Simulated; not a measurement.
# Match the bands to the compounds

WSeS and WTeS in single layers of one structure, both computed with PBE. They differ in one element alone, Se and Te, which stand in one column of the periodic table. Each panel has its zero at its own valence-band top.

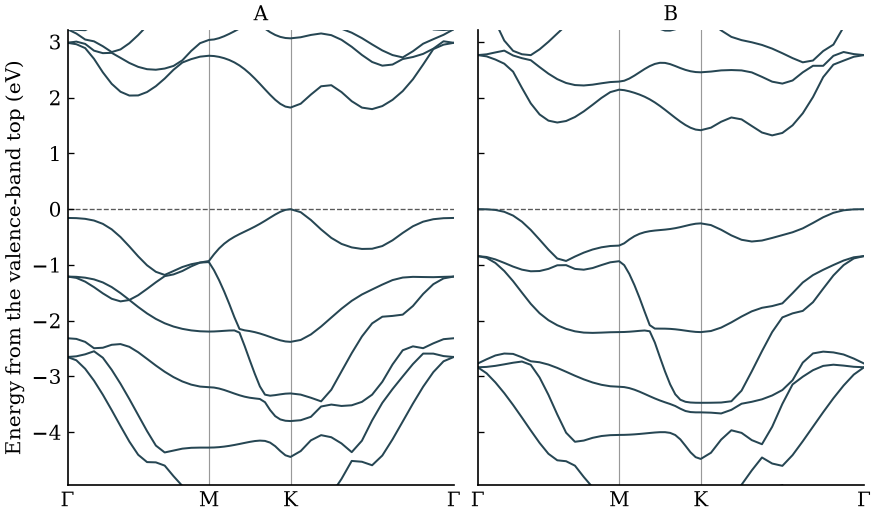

**Which panel shows which compound? The gap falls down the column in these runs.**

A is WSeS and B is WTeS.

| compound | a (Å) | gap on the path (eV) | kind | valence top | conduction bottom |
| --- | --- | --- | --- | --- | --- |
| WSeS | 3.22 | 1.79 | indirect | K | between Γ and K (about 50 % of the way from Γ) |
| WTeS | 3.33 | 1.32 | indirect | Γ | between K and Γ (about 44 % of the way from K) |

Both gaps are indirect on this path. Spin–orbit coupling is left out, which matters most for the heaviest of them.

What the underlying runs cost (SCF, bands and DOS, 3 atoms, k-mesh 18×18×1, cutoff 420 eV), on shared hosts:

| level | formula | hardware | wall time |
| --- | --- | --- | --- |
| PBE-D4 | WSeS | 2 threads of Intel Xeon 6975P-C (Granite Rapids) | 21 s |
| PBE-D3(BJ) | TeWS | 2 threads of Intel Xeon Platinum 8488C (Sapphire Rapids) | 10 s |
